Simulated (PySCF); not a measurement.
# 1-chloro-2-methylpropene: electronic excitations at several levels of theory

How much do the electronic excitations of 1-chloro-2-methylpropene (`CC(C)=CCl`) depend on the level of theory, and what does each level cost?

The runs use PySCF 2.14.0, with density-fitted response routines of our own; the level of theory stands in each step. All values are computed, except where a source is named. Atoms count from 0, in the outputs and in this text.

### Step 1. Starting geometry

12 atoms, charge 0, multiplicity 1; geometry from: MMFF94s. The atoms were then displaced at random by about 0.03 Å, so the start is not that level's minimum.

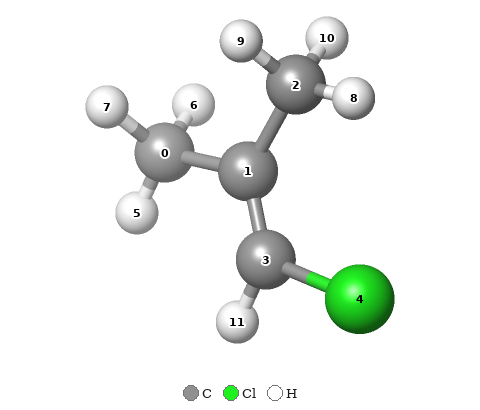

The starting geometry (carbon grey, chlorine green, hydrogen white), atoms numbered.

### Step 2. Geometry optimisation at PBE0-D3(BJ)/def2-SVP

What the job is given:

```
{"job": {"xc": "PBE0", "basis": "def2-SVP", "d3": "d3bj", "grid": 1, "shake": 0.03, "kind": "geom"}, "charge": 0, "multiplicity": 1}
C      1.471460    -0.257410     0.192110
C     -0.095850    -0.175380    -0.040860
C     -0.769030     1.193160     0.041010
C     -0.640890    -1.292700    -0.302430
Cl    -2.435340    -1.457810    -0.588440
H      1.816310    -1.175390     0.090230
H      1.684120     0.194470     1.177020
H      1.955230     0.463640    -0.581130
H     -1.795390     1.209460    -0.033290
H     -0.280740     1.864270    -0.650350
H     -0.552400     1.616300     1.086130
H     -0.242000    -2.265370    -0.338990
```

Started as:

```
$ OMP_NUM_THREADS=1 python probes_run.py task.json out
```

This one command runs all jobs of the session in turn.

Standard output:

```text
step   0  E = -616.19765148  max force = 0.138256
step   1  E = -616.22571658  max force = 0.034113
step   2  E = -616.23029138  max force = 0.016050
step   3  E = -616.23091810  max force = 0.004466
step   4  E = -616.23080975  max force = 0.004214
step   5  E = -616.23104095  max force = 0.001746
step   6  E = -616.23106803  max force = 0.001315
step   7  E = -616.23109030  max force = 0.000437
step   8  E = -616.23109759  max force = 0.000191
optimisation converged
```

Wall time 33 s (1 thread of Arm Neoverse V2, shared host); peak memory 0.44 GiB.

Step by step: (the energy doesn't fall at every step)

| step | energy from step 0 (eV) | largest force component (eV/Å) |
| --- | --- | --- |
| 0 | 0.0000 | 7.1094 |
| 1 | -0.7637 | 1.7542 |
| 2 | -0.8882 | 0.8253 |
| 3 | -0.9052 | 0.2297 |
| 4 | -0.9023 | 0.2167 |
| 5 | -0.9086 | 0.0898 |
| 6 | -0.9093 | 0.0676 |
| 7 | -0.9099 | 0.0225 |
| 8 | -0.9101 | 0.0098 |

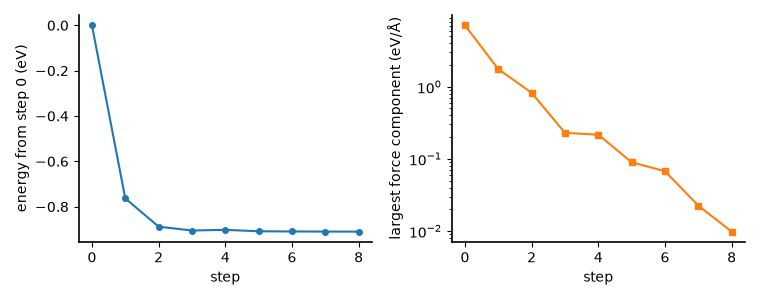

Energy and largest force along the relaxation.

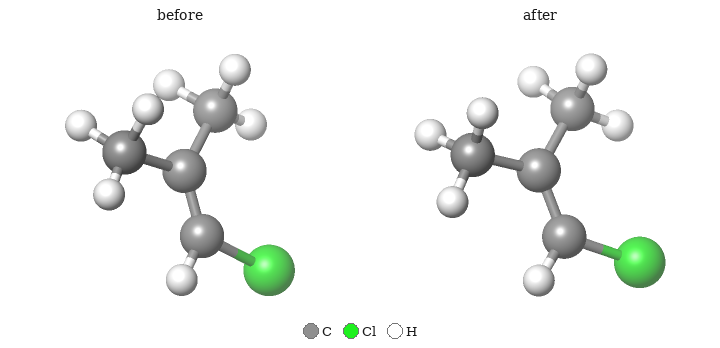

The geometry before (left) and after (right).

Distances of close pairs at the start and the end, largest changes first:

| bond | before (Å) | after (Å) | change (Å) |
| --- | --- | --- | --- |
| C0–H5 | 0.986 | 1.099 | +0.113 |
| C3–Cl4 | 1.825 | 1.730 | -0.094 |
| C0–C1 | 1.587 | 1.499 | -0.087 |
| C1–C3 | 1.270 | 1.339 | +0.069 |
| C2–H8 | 1.029 | 1.097 | +0.068 |
| C0–H7 | 1.163 | 1.103 | -0.060 |
| C2–H10 | 1.148 | 1.103 | -0.046 |
| C3–H11 | 1.052 | 1.092 | +0.040 |

The next job starts from the end point, and lists it.

| at the end point | value |
| --- | --- |
| point group (found at 0.08 Å tolerance) | C1 |
| rotational constants (GHz, main isotopes) | 8.443, 2.255, 1.820 |
| dipole moment (D) | 1.84 |

### Step 3. Excited states and response: PBE0/aug-cc-pVDZ

What the job is given:

```
{"job": {"kind": "uv", "xc": "PBE0", "basis": "aug-cc-pVDZ"}, "charge": 0, "multiplicity": 1}
C      1.351840    -0.256277     0.453657
C     -0.061324    -0.155189    -0.037075
C     -0.658974     1.214178    -0.080794
C     -0.709734    -1.265951    -0.409132
Cl    -2.337526    -1.305168    -0.994999
H      1.733406    -1.285947     0.416269
H      1.428103     0.101300     1.494584
H      2.020323     0.381095    -0.149367
H     -1.718064     1.190301    -0.365976
H     -0.117296     1.846136    -0.804892
H     -0.566762     1.707916     0.900668
H     -0.248520    -2.255149    -0.371931
```

With the program's defaults for keys left out, this is: TDDFT PBE0/aug-cc-pVDZ, vertical, gas phase, core orbitals frozen in the response.

Standard output:

```text
coarse grid: 10312 points
cycle   1  E = -616.4614076768  dE =  4.278e-01  |g| = 3.122e-01  |ddm| = 1.312e+01
cycle   2  E = -616.4571481425  dE =  4.260e-03  |g| = 3.457e-01  |ddm| = 2.078e+00
cycle   3  E = -616.4869932852  dE = -2.985e-02  |g| = 8.800e-02  |ddm| = 8.822e-01
cycle   4  E = -616.4889775018  dE = -1.984e-03  |g| = 2.160e-02  |ddm| = 2.584e-01
cycle   5  E = -616.4890868148  dE = -1.093e-04  |g| = 5.199e-03  |ddm| = 9.521e-02
cycle   6  E = -616.4890938728  dE = -7.058e-06  |g| = 1.342e-03  |ddm| = 1.753e-02
final grid: 94184 points
cycle   7  E = -616.5029379181  dE = -2.355e-05  |g| = 7.857e-03  |ddm| = 3.428e-01
cycle   8  E = -616.5029285153  dE =  9.403e-06  |g| = 9.753e-03  |ddm| = 6.681e-02
cycle   9  E = -616.5029549938  dE = -2.648e-05  |g| = 9.816e-04  |ddm| = 2.930e-02
cycle  10  E = -616.5029552527  dE = -2.590e-07  |g| = 1.930e-04  |ddm| = 2.470e-03
cycle  11  E = -616.5029552591  dE = -6.376e-09  |g| = 1.072e-04  |ddm| = 8.560e-04
cycle  12  E = -616.5029552618  dE = -2.728e-09  |g| = 2.879e-05  |ddm| = 3.911e-04
cycle  13  E = -616.5029552621  dE = -2.241e-10  |g| = 3.938e-06  |ddm| = 1.250e-04
converged SCF energy = -616.5029552621

Static polarisability (au): isotropic 66.720, principal 48.959 63.278 87.924

Singlet excitations
state   eV       nm        f      main configurations
  1   5.7515    215.6   0.00253   H->L 0.96
  2   6.1910    200.3   0.00372   H->L+2 0.76, H->L+5 0.09
  3   6.3160    196.3   0.27686   H->L+1 0.93
  4   6.4354    192.7   0.00452   H->L+3 0.87, H->L+2 0.09
  5   6.8231    181.7   0.00031   H->L+5 0.67, H->L+2 0.13, H->L+8 0.12
  6   7.0161    176.7   0.08241   H->L+4 0.92
  7   7.1769    172.8   0.00013   H->L+6 0.93
  8   7.2722    170.5   0.00022   H-1->L+1 0.57, H->L+8 0.23, H->L+5 0.09
  9   7.3037    169.8   0.00068   H->L+8 0.41, H-1->L+1 0.35, H->L+5 0.12
 10   7.5772    163.6   0.01231   H->L+7 0.82

Triplet excitations (Tamm-Dancoff, eV): 4.0469 5.6586 5.8634 6.3918
```

It took 20 s on 1 thread of Arm Neoverse V2, shared host; peak memory 0.81 GiB.

Frontier orbitals and where they lie:

| orbital | eV | atoms |
| --- | --- | --- |
| HOMO−3 | -10.12 | C0 22 %, C2 22 %, C1 22 % |
| HOMO−2 | -10.02 | Cl4 64 %, C3 21 %, C1 5 % |
| HOMO−1 | -8.71 | Cl4 78 %, C3 11 % |
| HOMO | -6.85 | C3 29 %, C1 27 %, Cl4 26 % |
| LUMO | -0.12 | H7 17 %, H6 16 %, H5 14 % |
| LUMO+1 | 0.03 | C3 28 %, C1 24 %, C0 11 % |
| LUMO+2 | 0.39 | H8 20 %, H5 14 %, H9 11 % |

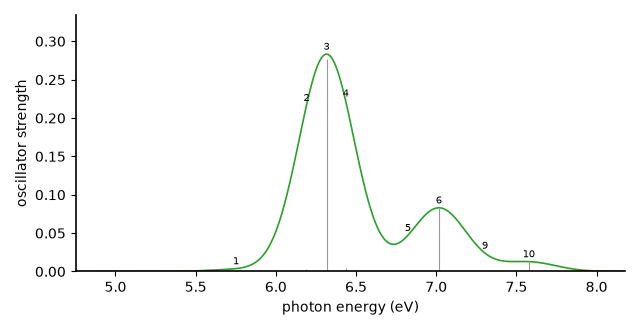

Absorption spectrum from the 10 singlet states computed; above the last one it falls off for lack of states. Lines are broadened to a width of 0.40 eV (Gaussian).

Further results of this job:

| property | computed |
| --- | --- |
| dipole moment (D) | 2.03 |
| polarisability (Å³) | 9.89 |
| HOMO–LUMO gap (eV) | 6.73 |
| −ε(HOMO) (eV) | 6.85 |

### Step 4. Ultraviolet spectrum: PBE0/def2-TZVPD

Same as in step 3 but for these lines:

```diff
@@ -1,2 +1,2 @@
-{"job": {"kind": "uv", "xc": "PBE0", "basis": "aug-cc-pVDZ"}, "charge": 0, "multiplicity": 1}
+{"job": {"kind": "uv", "xc": "PBE0", "basis": "def2-TZVPD"}, "charge": 0, "multiplicity": 1}
 C      1.351840    -0.256277     0.453657
```

Level: TDDFT PBE0/def2-TZVPD, vertical, gas phase, core orbitals frozen in the response.

Standard output:

```text
coarse grid: 10312 points
cycle   1  E = -616.5296159467  dE =  3.930e-01  |g| = 3.357e-01  |ddm| = 3.935e+00
cycle   2  E = -616.5256005933  dE =  4.015e-03  |g| = 3.621e-01  |ddm| = 1.541e+00
cycle   3  E = -616.5569220344  dE = -3.132e-02  |g| = 9.316e-02  |ddm| = 5.275e-01
cycle   4  E = -616.5589225157  dE = -2.000e-03  |g| = 3.491e-02  |ddm| = 1.199e-01
cycle   5  E = -616.5591981301  dE = -2.756e-04  |g| = 5.949e-03  |ddm| = 4.303e-02
cycle   6  E = -616.5592060378  dE = -7.908e-06  |g| = 2.224e-03  |ddm| = 1.067e-02
final grid: 94184 points
cycle   7  E = -616.5502067689  dE = -5.327e-05  |g| = 8.423e-03  |ddm| = 3.492e-01
cycle   8  E = -616.5501962112  dE =  1.056e-05  |g| = 1.039e-02  |ddm| = 2.724e-02
cycle   9  E = -616.5502245801  dE = -2.837e-05  |g| = 1.161e-03  |ddm| = 1.501e-02
cycle  10  E = -616.5502248696  dE = -2.896e-07  |g| = 2.166e-04  |ddm| = 1.935e-03
cycle  11  E = -616.5502248795  dE = -9.868e-09  |g| = 6.607e-05  |ddm| = 4.775e-04
cycle  12  E = -616.5502248804  dE = -8.652e-10  |g| = 2.794e-05  |ddm| = 1.421e-04
converged SCF energy = -616.5502248804

Static polarisability (au): isotropic 67.256, principal 49.373 63.816 88.578

Singlet excitations
state   eV       nm        f      main configurations
  1   5.9931    206.9   0.00176   H->L+1 0.92
  2   6.2236    199.2   0.00383   H->L+2 0.86
  3   6.4659    191.8   0.37038   H->L 0.95
  4   6.8084    182.1   0.00524   H->L+3 0.96
  5   7.1468    173.5   0.00023   H->L+4 0.78, H->L+8 0.08
  6   7.2453    171.1   0.00029   H-1->L 0.97
  7   7.3954    167.7   0.02871   H->L+5 0.99
  8   7.5389    164.5   0.00413   H->L+6 0.95
  9   7.6226    162.7   0.00236   H->L+7 0.46, H->L+8 0.33, H->L+4 0.16
 10   7.8697    157.5   0.00944   H-1->L+2 0.67, H-1->L+1 0.17, H-1->L+4 0.08

Triplet excitations (Tamm-Dancoff, eV): 4.0222 5.7173 5.9850 6.7450
```

It took 35 s on 1 thread of Arm Neoverse V2, shared host; peak memory 0.87 GiB.

Key values: HOMO -6.86 eV, LUMO 0.09 eV; lowest singlet 5.99 eV.

### Step 5. TDDFT and polarisability: PBE0/6-31+G*

Same as in step 4 but for these lines:

```diff
@@ -1,2 +1,2 @@
-{"job": {"kind": "uv", "xc": "PBE0", "basis": "def2-TZVPD"}, "charge": 0, "multiplicity": 1}
+{"job": {"kind": "uv", "xc": "PBE0", "basis": "6-31+G*"}, "charge": 0, "multiplicity": 1}
 C      1.351840    -0.256277     0.453657
```

With the program's defaults for keys left out, this is: TDDFT PBE0/6-31+G*, vertical, gas phase, core orbitals frozen in the response.

Standard output:

```text
coarse grid: 10312 points
cycle   1  E = -616.4792925326  dE =  4.173e-01  |g| = 3.204e-01  |ddm| = 3.574e+00
cycle   2  E = -616.4754138961  dE =  3.879e-03  |g| = 3.502e-01  |ddm| = 1.478e+00
cycle   3  E = -616.5061923448  dE = -3.078e-02  |g| = 8.819e-02  |ddm| = 1.044e+00
cycle   4  E = -616.5082013501  dE = -2.009e-03  |g| = 2.131e-02  |ddm| = 1.501e-01
cycle   5  E = -616.5083087243  dE = -1.074e-04  |g| = 5.115e-03  |ddm| = 4.331e-02
cycle   6  E = -616.5083155713  dE = -6.847e-06  |g| = 1.280e-03  |ddm| = 1.819e-02
final grid: 94184 points
cycle   7  E = -616.4619365906  dE = -1.948e-05  |g| = 7.642e-03  |ddm| = 1.056e-01
cycle   8  E = -616.4619294470  dE =  7.144e-06  |g| = 9.211e-03  |ddm| = 3.356e-02
cycle   9  E = -616.4619530302  dE = -2.358e-05  |g| = 8.596e-04  |ddm| = 2.241e-02
cycle  10  E = -616.4619532288  dE = -1.986e-07  |g| = 2.003e-04  |ddm| = 1.895e-03
cycle  11  E = -616.4619532366  dE = -7.802e-09  |g| = 9.718e-05  |ddm| = 5.492e-04
cycle  12  E = -616.4619532389  dE = -2.292e-09  |g| = 2.172e-05  |ddm| = 2.230e-04
cycle  13  E = -616.4619532390  dE = -1.208e-10  |g| = 3.961e-06  |ddm| = 4.939e-05
converged SCF energy = -616.4619532390

Static polarisability (au): isotropic 59.698, principal 42.140 55.745 81.208

Singlet excitations
state   eV       nm        f      main configurations
  1   6.1643    201.1   0.00050   H->L+1 0.91
  2   6.3060    196.6   0.00136   H->L+2 0.88
  3   6.5055    190.6   0.34189   H->L 0.94
  4   6.8578    180.8   0.00787   H->L+3 0.95
  5   7.1916    172.4   0.00009   H->L+4 0.70, H->L+7 0.15
  6   7.3825    167.9   0.00004   H-1->L 0.91
  7   7.4670    166.0   0.00025   H->L+7 0.35, H->L+6 0.35, H->L+4 0.19
  8   7.5175    164.9   0.05506   H->L+5 0.93
  9   7.6303    162.5   0.00045   H->L+6 0.55, H->L+7 0.36
 10   7.9717    155.5   0.02262   H->L+8 0.90

Triplet excitations (Tamm-Dancoff, eV): 4.0631 5.8258 6.1201 6.7971
```

Run time: 9.9 s. Hardware: 1 thread of Arm Neoverse V2, shared host; peak memory 0.52 GiB.

Key values: HOMO -6.85 eV, LUMO 0.15 eV; lowest singlet 6.16 eV.

### Step 6. Comparing the runs: electronic excitations

Excitations and ground-state properties, with basis size and wall time:

| run | lowest singlet (eV) | brightest (eV) | f | gap (eV) | α (Å³) | μ (D) | functions | time |
| --- | --- | --- | --- | --- | --- | --- | --- | --- |
| PBE0/aug-cc-pVDZ | 5.75 | 6.32 | 0.277 | 6.73 | 9.89 | 2.03 | 182 | 20 s |
| PBE0/def2-TZVPD | 5.99 | 6.47 | 0.370 | 6.95 | 9.97 | 2.00 | 257 | 35 s |
| PBE0/6-31+G* | 6.16 | 6.51 | 0.342 | 6.99 | 8.85 | 2.08 | 108 | 9.9 s |

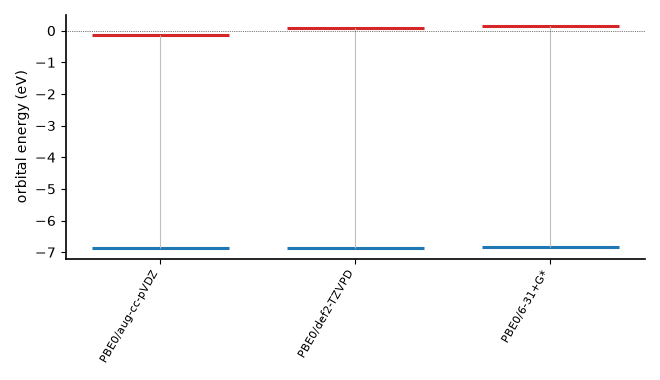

HOMO (blue) and LUMO (red) run by run.

### Step 7. Outcome

```
                                quantity                        value
                             point group                           C1
    rotational constants (main isotopes)         8.44, 2.26, 1.82 GHz
       lowest singlet (PBE0/aug-cc-pVDZ)  5.75 eV (216 nm), f = 0.003
brightest single state of those computed  state 3, 6.32 eV, f = 0.277
                          lowest triplet                      4.05 eV
             range of the lowest singlet              5.75 to 6.16 eV
```

What this shows: Single values in the summary come from the first run of each kind that ended normally (PBE0/aug-cc-pVDZ), which need not be the best level. The start was shaken at random, so part of the energy gained undoes that. The optimisation took 8 steps and gained 0.910 eV; among the close pairs (by a distance rule), C0–H5 changed most, from 0.986 to 1.099 Å. No frequency check was run at this level, so the end point may be a saddle. The lowest singlet, at 5.75 eV, is HOMO→LUMO 0.96 and is weak; of the 10 states computed, the strongest absorption comes from state 3 at 6.32 eV. The lowest triplet lies 1.70 eV below the lowest singlet (triplets in Tamm-Dancoff, singlets in full TDDFT). The lowest singlet runs from 5.75 eV (PBE0/aug-cc-pVDZ) to 6.16 eV (PBE0/6-31+G*), while the orbital gap spans 6.73 to 6.99 eV. The lowest state need not be the same one in every run.
